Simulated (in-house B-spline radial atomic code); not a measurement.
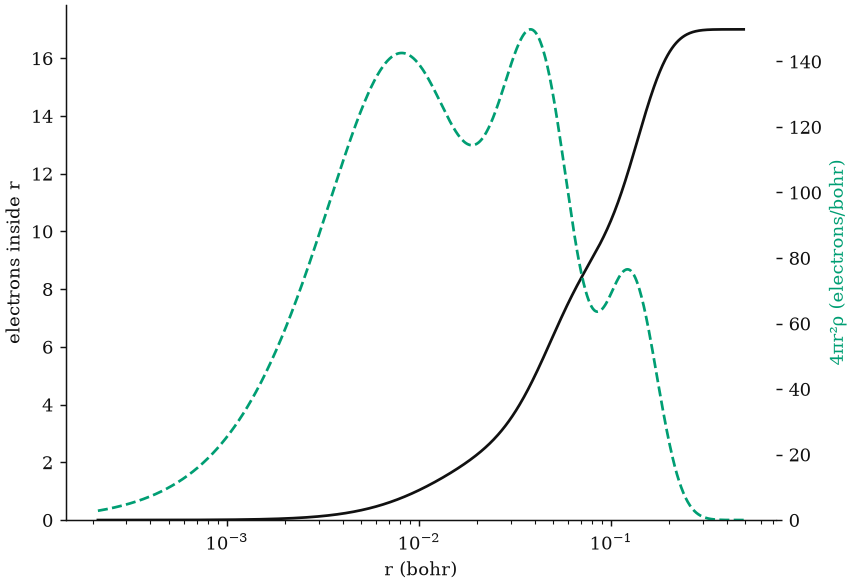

Pu⁷⁷⁺ (Z = 94, 17 electrons) in the configuration [He] 2s2 2p5 3s2 3p6 (2p1/2: 1, 2p3/2: 4). Computed with an in-house B-spline radial code: Dirac-Hartree-Fock, average of configuration, Fermi nucleus, basis-set limit.

```
Z = 94
electrons = 17.0
configuration = 1s2 2s2 2p-1 2p+4 3s2 3p6
hamiltonian = dirac
method = hf
spin_polarised = False
nucleus = fermi
rms_radius = 5.8948
mass_number = 244
atomic_mass = 244.064204401
speed_of_light = 137.035999084
```

The plot shows the number of electrons inside radius r (solid) and the radial density 4πr²ρ (dashed).

### Read the plot.

The count levels off at 17 electrons. Half of them lie within 0.0714 bohr, 90 % within 0.174 bohr and 99 % within 0.249 bohr. The radial density has minima at 0.019 and 0.085 bohr, where the count stands at 2.1 and 9.4; these part the shells that the density resolves.

Time and hardware: the run behind this took 0.21 s of wall time on one thread (processor not recorded).
